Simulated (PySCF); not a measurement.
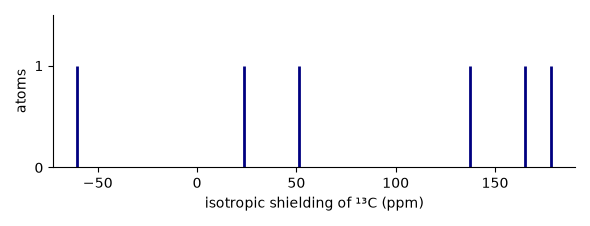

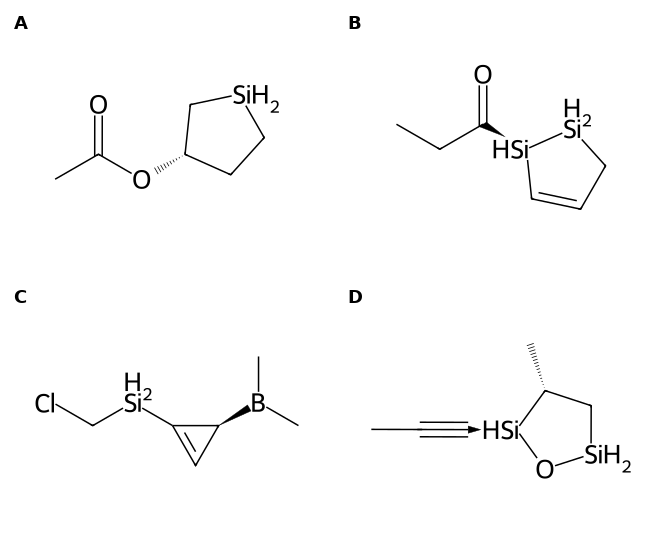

The sticks are computed shieldings of one of the molecules, for one fixed geometry (GFN2-xTB) with near-equal lines merged to their mean. Low shielding means a high chemical shift. Method: GIAO PBE0/pcSseg-1 NMR shielding, non-relativistic, gas phase (PySCF 2.14.0).

Question: Match the spectrum to a structure.

Answer: B, `CCC(=O)[Si@@H]1C=CC[SiH2]1`. Its 6 C atoms give lines at −60.5, 23.5, 51.2, 137.2, 165.3, 178.4 ppm.

The geometry is semi-empirical. Around B, Si such bond lengths and angles can be off by a tenth of an ångström or more and by several degrees, and values that hang on the shape move with them.

Timing: 4 timed runs behind this (PBE0/pcSseg-1 NMR shielding; inputs of 21 atoms) needed 93 s to 1.8 min of wall time each, on one thread of Arm Neoverse N1. The hosts were shared with other jobs, which can slow a run.
